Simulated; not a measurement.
Geometry relaxation of Se (part 1 of 2)

The run: geometry relaxation of Se (1 atom in the cell). Method and program: DFT PBE, scalar-relativistic, plane waves, PAW, no spin polarisation.

The structure was made by a generator, so it may or may not be a known phase.

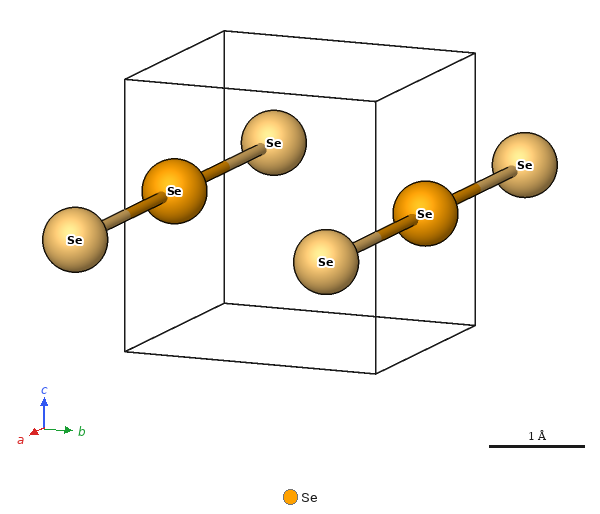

Figure 1. The structure as given in the input (ball-and-stick view of the cell of the calculation, seen slightly off an axis; neighbours outside the cell are drawn fainter).

## Key numbers

- outcome: converged
- space group (tolerance 0.01 Å): Pmmm (47) → P4/mmm (123)
- electrons treated: 16
- free energy: −5468.9040 eV
- Fermi energy: 9.726 eV
- gap on the k-point mesh: none (metallic)
- pressure: 0.00 GPa
- final volume: 22.69 Å³
- largest force (length of the vector) at the end: under 0.001 eV/Å
- final cell: a = 2.821 Å, b = 2.820 Å, c = 2.852 Å, α = 90.00°, β = 90.00°, γ = 90.00°
- hardware: 1 thread of Arm Neoverse V2, 24 GiB of memory available, shared host
- wall time: 2.4 min
- peak memory: 0.63 GiB

## Input file
```yaml
crystal:
  lattice:
    - [2.6851755155, 0.0, 0.0]
    - [0.0, 2.8923450163, 0.0]
    - [0.0, 0.0, 2.9529592075]
  atoms:
    - { symbol: Se, position: [0.5, 0.0, 0.5] }
basis:
  ecutwfc: 420
kpoints:
  mp_grid: { grid: [20, 20, 18] }
hamiltonian:
  xc: pbe
scf:
  occupations: { method: gaussian, width: 0.1 }
output:
  forces: true
  stress: true
  eigenvalues: true
  write_density: true
  write_potential: true
  elf: true
  volumetric_format: npy
relax:
  adjacent_minimum: "off"
  f_tol: 0.01
  max_steps: 80
  cell: { stress_tol: 0.05 }
```

Run as:
```bash
dft run input.yaml --threads 1 --pin off --max-ram 2560MiB --backend cpu --events-out ev --progress --plain --runs-dir out
```

## The program's output
```
Engine: dft, aarch64-unknown-linux-gnu
Pseudopotentials: kind: paw
Pseudopotential: Se, paw, valence charge 16, recommended cutoff 420 eV (normal), Se.paw
Functional definition: PBE
  parameter kappa = 0.804
  parameter beta = 0.06672455060314922
  exchange = pbe_x(kappa = kappa, mu = beta*pi^2/3)
  correlation = pbe_c(beta = beta)
Crystal: 1 atoms, lattice volume = 22.934 Å³
Basis set: ecut = 420 eV, 445 PW (Γ), exchange–correlation on 36×40×40 points (8 copies of the dense FFT grid, shifted against one another)
Bands: 12, of which v1, the nominal top of the filled ones, is band 8 counted from 1 (7 counted from 0)
Symmetry: 8 space group operations
Space group: Pmmm (ITA 47), of the structure as read, at distance tolerance 2.8e-5 Å
k-points: 1210 of 7200
Non-local potential: Se, projectors of the file, l = 0: 2, l = 1: 2, l = 2: 3, l = 3: 1
PAW form: soft (Blöchl's): semilocal exchange-correlation on the pseudo side does not see the compensation charge
PAW one-centre angular grid: Se, 590 points (default); XC on 64 Gauss nodes
Initial density: superposition of atomic densities (neutral atoms: chi_scale 0, normalization atom), corrected by the library's trained network
Initial wavefunctions: pseudopotential atomic-orbital guess
Functional: x = pbe(κ = 0.804, μ = 0.2195149727645171), c = pbe(β = 0.06672455060314922)
SCF iter   1: F=—  HF=-5468.876327 eV  |F-HF|=—  |Δ(HF+E_count)|=         —  Δρ=1.71e-3  dr2=4.98e-4  ethr=1.77e-3  ⟨swp⟩=5.2  Hψ=87335  notcnv=0
preconditioner: auto → none  [metal: Δε(μ)=0.006 eV  Ē_g=14.620 eV  σ=0.100 eV  W_gap=0.03  n_scr=6 (ndim 8)  ℏωp=19.0 eV  f_vac=0.028  D(μ)=0.57/eV (n_scr^D=0)  sad-step TF]
SCF iter   2: F=—  HF=-5468.876444 eV  |F-HF|=—  |Δ(HF+E_count)|=   1.17e-4  Δρ=1.09e-3  dr2=2.11e-4  ethr=3.11e-6  ⟨swp⟩=1.6  Hψ=26029  notcnv=0
SCF iter   3: F=—  HF=-5468.876541 eV  |F-HF|=—  |Δ(HF+E_count)|=   9.72e-5  Δρ=3.27e-4  dr2=3.23e-5  ethr=1.32e-6  ⟨swp⟩=2.7  Hψ=23366  notcnv=0
SCF iter   4: F=—  HF=-5468.876485 eV  |F-HF|=—  |Δ(HF+E_count)|=   5.63e-5  Δρ=1.47e-4  dr2=6.31e-6  ethr=2.02e-7  ⟨swp⟩=2.0  Hψ=23337  notcnv=0
SCF iter   5: F=—  HF=-5468.876484 eV  |F-HF|=—  |Δ(HF+E_count)|=   9.14e-7  Δρ=5.80e-5  dr2=7.65e-7  ethr=3.95e-8  ⟨swp⟩=2.0  Hψ=17912  notcnv=0
SCF iter   6: F=—  HF=-5468.876484 eV  |F-HF|=—  |Δ(HF+E_count)|=   2.18e-7  Δρ=2.90e-5  dr2=2.09e-7  ethr=4.78e-9  ⟨swp⟩=1.0  Hψ=14545  notcnv=0
SCF iter   7: F=-5468.876484 eV  HF=-5468.876484 eV  |F-HF|=2.88e-9  |Δ(HF+E_count)|=   9.19e-8  Δρ=3.91e-6  dr2=3.83e-9  ethr=6.25e-10  ⟨swp⟩=9.0  Hψ=96418  notcnv=0
SCF 1 converged in 7 iterations: F = -5468.876484 eV  dr2 = 3.83e-9
  Residual-converged pass: ⟨swp⟩=1.0  Hψ=19366  notcnv=0  max |occ|·‖R‖ = 7.1e-9 eV (tolerance 1.0e-8 eV)  dr2=3.83e-9  dr2_onsite=8.19e-10  max |Δocc| = 1.2e-10
  greatest PAW one-centre occupation: 1.000 electrons in one spin orbital (limit 2), on the Se atom at site 0 (counted from 0), in its partial waves of l = 2
relax step   1: F+E_penalty+E_count = -5468.87648386 eV  Δ(F+E_penalty+E_count) = +0.000e0 eV  max|allowed force component| = 0.000e0 eV/Å  Δτ_max = 0.0000 Å  P = +0.102 GPa  Ω = 22.934 Å³  (7 SCF iters, dr2 threshold 1.00e-7 eV, accepted)
Crystal: 1 atoms, lattice volume = 22.466 Å³
Basis set: ecut = 420 eV, 461 PW (Γ), exchange–correlation on 36×40×40 points (8 copies of the dense FFT grid, shifted against one another)
Initial density: handed on by an earlier stage of this run
Initial wavefunctions: those handed on with the density
iter 1 solved again at ethr=7.26e-6 eV; its pass at ethr=3.10e-3 eV (dr2=1.16e-3 eV) is discarded
SCF iter   1: F=—  HF=-5468.899252 eV  |F-HF|=—  |Δ(HF+E_count)|=         —  Δρ=2.29e-3  dr2=1.11e-3  ethr=7.26e-6  ⟨swp⟩=2.0  Hψ=122920  notcnv=0
preconditioner: auto → none  [metal: Δε(μ)=0.001 eV  Ē_g=14.707 eV  σ=0.100 eV  W_gap=0.01  n_scr=6 (ndim 8)  ℏωp=19.2 eV  f_vac=0.024  D(μ)=0.53/eV (n_scr^D=0)]
SCF iter   2: F=—  HF=-5468.898898 eV  |F-HF|=—  |Δ(HF+E_count)|=   3.55e-4  Δρ=7.94e-4  dr2=1.12e-4  ethr=6.96e-6  ⟨swp⟩=1.8  Hψ=15844  notcnv=0
SCF iter   3: F=—  HF=-5468.898891 eV  |F-HF|=—  |Δ(HF+E_count)|=   6.62e-6  Δρ=1.31e-4  dr2=2.13e-6  ethr=7.01e-7  ⟨swp⟩=2.0  Hψ=17852  notcnv=0
SCF iter   4: F=—  HF=-5468.898868 eV  |F-HF|=—  |Δ(HF+E_count)|=   2.36e-5  Δρ=2.10e-5  dr2=1.13e-7  ethr=6.25e-10  ⟨swp⟩=11.3  Hψ=136409  notcnv=0
SCF iter   5: F=-5468.898867 eV  HF=-5468.898867 eV  |F-HF|=1.10e-8  |Δ(HF+E_count)|=   1.55e-7  Δρ=7.72e-6  dr2=1.83e-8  ethr=6.25e-10  ⟨swp⟩=9.8  Hψ=109711  notcnv=0
SCF 2 converged in 5 iterations: F = -5468.898867 eV  dr2 = 1.83e-8
  Residual-converged pass: ⟨swp⟩=1.0  Hψ=19402  notcnv=0  max |occ|·‖R‖ = 7.1e-9 eV (tolerance 1.0e-8 eV)  dr2=1.83e-8  dr2_onsite=2.16e-9  max |Δocc| = 1.4e-10
relax step   2: F+E_penalty+E_count = -5468.89886738 eV  Δ(F+E_penalty+E_count) = -2.238e-2 eV  max|allowed force component| = 0.000e0 eV/Å  Δτ_max = 0.0000 Å  P = +0.835 GPa  Ω = 22.466 Å³  energy of the carried Pulay correction = +1.824e-5 eV  (5 SCF iters, dr2 threshold 1.00e-7 eV, accepted)
Crystal: 1 atoms, lattice volume = 23.074 Å³
iter 1 solved again at ethr=5.81e-6 eV; its pass at ethr=3.10e-3 eV (dr2=9.30e-4 eV) is discarded
SCF iter   1: F=—  HF=-5468.902674 eV  |F-HF|=—  |Δ(HF+E_count)|=         —  Δρ=1.88e-3  dr2=8.36e-4  ethr=5.81e-6  ⟨swp⟩=2.1  Hψ=125333  notcnv=0
preconditioner: auto → none  [metal: Δε(μ)=0.001 eV  Ē_g=14.545 eV  σ=0.100 eV  W_gap=0.01  n_scr=6 (ndim 8)  ℏωp=18.9 eV  f_vac=0.029  D(μ)=0.54/eV (n_scr^D=0)]
SCF iter   2: F=—  HF=-5468.902435 eV  |F-HF|=—  |Δ(HF+E_count)|=   2.39e-4  Δρ=6.43e-4  dr2=8.38e-5  ethr=5.23e-6  ⟨swp⟩=2.0  Hψ=16819  notcnv=0
SCF iter   3: F=—  HF=-5468.902426 eV  |F-HF|=—  |Δ(HF+E_count)|=   9.07e-6  Δρ=1.13e-4  dr2=1.88e-6  ethr=5.24e-7  ⟨swp⟩=2.1  Hψ=18831  notcnv=0
SCF iter   4: F=—  HF=-5468.902427 eV  |F-HF|=—  |Δ(HF+E_count)|=   1.69e-6  Δρ=3.73e-5  dr2=1.84e-7  ethr=6.25e-10  ⟨swp⟩=11.2  Hψ=134061  notcnv=0
SCF iter   5: F=-5468.902428 eV  HF=-5468.902428 eV  |F-HF|=4.20e-10  |Δ(HF+E_count)|=   1.77e-7  Δρ=3.03e-6  dr2=2.44e-9  ethr=6.25e-10  ⟨swp⟩=9.8  Hψ=106550  notcnv=0
SCF 3 converged in 5 iterations: F = -5468.902428 eV  dr2 = 2.44e-9
  Residual-converged pass: ⟨swp⟩=1.0  Hψ=19361  notcnv=0  max |occ|·‖R‖ = 7.1e-9 eV (tolerance 1.0e-8 eV)  dr2=2.44e-9  dr2_onsite=2.58e-10  max |Δocc| = 1.2e-10
relax step   3: F+E_penalty+E_count = -5468.90242763 eV  Δ(F+E_penalty+E_count) = -3.560e-3 eV  max|allowed force component| = 0.000e0 eV/Å  Δτ_max = 0.0000 Å  P = -1.124 GPa  Ω = 23.074 Å³  energy of the carried Pulay correction = -2.728e-5 eV  (5 SCF iters, dr2 threshold 1.00e-7 eV, accepted)
Crystal: 1 atoms, lattice volume = 22.564 Å³
iter 1 solved again at ethr=6.84e-7 eV; its pass at ethr=3.10e-3 eV (dr2=1.09e-4 eV) is discarded
SCF iter   1: F=—  HF=-5468.903641 eV  |F-HF|=—  |Δ(HF+E_count)|=         —  Δρ=5.75e-4  dr2=1.02e-4  ethr=6.84e-7  ⟨swp⟩=3.1  Hψ=114067  notcnv=0
preconditioner: auto → none  [metal: Δε(μ)=0.004 eV  Ē_g=14.678 eV  σ=0.100 eV  W_gap=0.02  n_scr=6 (ndim 8)  ℏωp=19.1 eV  f_vac=0.023  D(μ)=0.53/eV (n_scr^D=0)]
SCF iter   2: F=—  HF=-5468.903623 eV  |F-HF|=—  |Δ(HF+E_count)|=   1.81e-5  Δρ=2.29e-4  dr2=1.46e-5  ethr=6.36e-7  ⟨swp⟩=2.7  Hψ=23969  notcnv=0
SCF iter   3: F=—  HF=-5468.903616 eV  |F-HF|=—  |Δ(HF+E_count)|=   6.65e-6  Δρ=4.76e-5  dr2=6.27e-7  ethr=9.15e-8  ⟨swp⟩=2.0  Hψ=23278  notcnv=0
SCF iter   4: F=-5468.903617 eV  HF=-5468.903617 eV  |F-HF|=1.79e-8  |Δ(HF+E_count)|=   1.65e-7  Δρ=1.33e-5  dr2=2.56e-8  ethr=6.25e-10  ⟨swp⟩=10.6  Hψ=124306  notcnv=0
SCF 4 converged in 4 iterations: F = -5468.903617 eV  dr2 = 2.56e-8
  Residual-converged pass: ⟨swp⟩=1.0  Hψ=19377  notcnv=0  max |occ|·‖R‖ = 7.1e-9 eV (tolerance 1.0e-8 eV)  dr2=2.56e-8  dr2_onsite=8.06e-10  max |Δocc| = 2.0e-10
relax step   4: F+E_penalty+E_count = -5468.90361658 eV  Δ(F+E_penalty+E_count) = -1.189e-3 eV  max|allowed force component| = 0.000e0 eV/Å  Δτ_max = 0.0000 Å  P = +0.412 GPa  Ω = 22.564 Å³  energy of the carried Pulay correction = +3.636e-6 eV  (4 SCF iters, dr2 threshold 1.00e-7 eV, accepted)
Crystal: 1 atoms, lattice volume = 22.687 Å³
iter 1 solved again at ethr=2.29e-7 eV; its pass at ethr=3.10e-3 eV (dr2=3.66e-5 eV) is discarded
SCF iter   1: F=—  HF=-5468.904015 eV  |F-HF|=—  |Δ(HF+E_count)|=         —  Δρ=3.35e-4  dr2=2.57e-5  ethr=2.29e-7  ⟨swp⟩=3.4  Hψ=116877  notcnv=0
preconditioner: auto → none  [metal: Δε(μ)=0.003 eV  Ē_g=14.644 eV  σ=0.100 eV  W_gap=0.02  n_scr=6 (ndim 8)  ℏωp=19.1 eV  f_vac=0.025  D(μ)=0.53/eV (n_scr^D=0)]
SCF iter   2: F=—  HF=-5468.903996 eV  |F-HF|=—  |Δ(HF+E_count)|=   1.85e-5  Δρ=1.13e-4  dr2=2.51e-6  ethr=1.61e-7  ⟨swp⟩=2.1  Hψ=17068  notcnv=0
SCF iter   3: F=-5468.903996 eV  HF=-5468.903996 eV  |F-HF|=1.02e-8  |Δ(HF+E_count)|=   2.66e-7  Δρ=1.89e-5  dr2=5.78e-8  ethr=6.25e-10  ⟨swp⟩=8.6  Hψ=119482  notcnv=0
SCF 5 converged in 3 iterations: F = -5468.903996 eV  dr2 = 5.78e-8
  Residual-converged pass: ⟨swp⟩=1.0  Hψ=19390  notcnv=0  max |occ|·‖R‖ = 7.1e-9 eV (tolerance 1.0e-8 eV)  dr2=5.78e-8  dr2_onsite=3.27e-8  max |Δocc| = 4.6e-12
relax step   5: F+E_penalty+E_count = -5468.90399596 eV  Δ(F+E_penalty+E_count) = -3.794e-4 eV  max|allowed force component| = 0.000e0 eV/Å  Δτ_max = 0.0000 Å  P = +0.024 GPa  Ω = 22.687 Å³  energy of the carried Pulay correction = -2.764e-6 eV  (3 SCF iters, dr2 threshold 1.00e-7 eV, accepted)
Crystal: 1 atoms, lattice volume = 22.705 Å³
iter 1 solved again at ethr=1.60e-7 eV; its pass at ethr=3.10e-3 eV (dr2=2.56e-5 eV) is discarded
SCF iter   1: F=—  HF=-5468.904075 eV  |F-HF|=—  |Δ(HF+E_count)|=         —  Δρ=2.76e-4  dr2=1.61e-5  ethr=1.60e-7  ⟨swp⟩=3.3  Hψ=113933  notcnv=0
preconditioner: auto → none  [metal: Δε(μ)=0.002 eV  Ē_g=14.640 eV  σ=0.100 eV  W_gap=0.01  n_scr=6 (ndim 8)  ℏωp=19.1 eV  f_vac=0.025  D(μ)=0.53/eV (n_scr^D=0)]
SCF iter   2: F=—  HF=-5468.904058 eV  |F-HF|=—  |Δ(HF+E_count)|=   1.76e-5  Δρ=9.40e-5  dr2=1.49e-6  ethr=1.01e-7  ⟨swp⟩=1.8  Hψ=15958  notcnv=0
SCF iter   3: F=-5468.904058 eV  HF=-5468.904058 eV  |F-HF|=2.68e-8  |Δ(HF+E_count)|=   3.80e-8  Δρ=1.66e-5  dr2=3.31e-8  ethr=5.57e-10  ⟨swp⟩=8.2  Hψ=109818  notcnv=0
SCF 6 converged in 3 iterations: F = -5468.904058 eV  dr2 = 3.31e-8
relax step   6: F+E_penalty+E_count = -5468.90405759 eV  Δ(F+E_penalty+E_count) = -6.163e-5 eV  max|allowed force component| = 0.000e0 eV/Å  Δτ_max = 0.0000 Å  P = -0.031 GPa  Ω = 22.705 Å³  energy of the carried Pulay correction = -2.755e-6 eV  (3 SCF iters, dr2 threshold 8.91e-8 eV, accepted)
Crystal: 1 atoms, lattice volume = 22.694 Å³
iter 1 solved again at ethr=1.00e-8 eV; its pass at ethr=3.10e-3 eV (dr2=1.61e-6 eV) is discarded
SCF iter   1: F=—  HF=-5468.904080 eV  |F-HF|=—  |Δ(HF+E_count)|=         —  Δρ=6.49e-5  dr2=9.31e-7  ethr=1.00e-8  ⟨swp⟩=3.3  Hψ=115068  notcnv=0
preconditioner: auto → none  [metal: Δε(μ)=0.007 eV  Ē_g=14.643 eV  σ=0.100 eV  W_gap=0.04  n_scr=6 (ndim 8)  ℏωp=19.1 eV  f_vac=0.025  D(μ)=0.53/eV (n_scr^D=0)]
SCF iter   2: F=—  HF=-5468.904067 eV  |F-HF|=—  |Δ(HF+E_count)|=   1.23e-5  Δρ=2.24e-5  dr2=9.23e-8  ethr=5.82e-9  ⟨swp⟩=1.8  Hψ=16063  notcnv=0
SCF iter   3: F=-5468.904067 eV  HF=-5468.904067 eV  |F-HF|=1.21e-9  |Δ(HF+E_count)|=   9.22e-9  Δρ=3.45e-6  dr2=1.46e-9  ethr=1.95e-10  ⟨swp⟩=9.1  Hψ=97007  notcnv=0
SCF 7 converged in 3 iterations: F = -5468.904067 eV  dr2 = 1.46e-9
  Residual-converged pass: ⟨swp⟩=1.0  Hψ=19361  notcnv=0  max |occ|·‖R‖ = 7.1e-9 eV (tolerance 1.0e-8 eV)  dr2=1.46e-9  dr2_onsite=1.39e-10  max |Δocc| = 5.6e-11
relax step   7: F+E_penalty+E_count = -5468.90406726 eV  Δ(F+E_penalty+E_count) = -9.668e-6 eV  max|allowed force component| = 0.000e0 eV/Å  Δτ_max = 0.0000 Å  P = +0.001 GPa  Ω = 22.694 Å³  energy of the carried Pulay correction = -2.354e-6 eV  (3 SCF iters, dr2 threshold 3.13e-8 eV, accepted)
Basis set: ecut = 420 eV, 461 PW (Γ), exchange–correlation on 40×40×40 points (8 copies of the dense FFT grid, shifted against one another)
Initial wavefunctions: pseudopotential atomic-orbital guess (no wavefunctions were taken with the density)
iter 1 solved again at ethr=9.04e-8 eV; its pass at ethr=3.10e-3 eV (dr2=1.45e-5 eV) is discarded
```
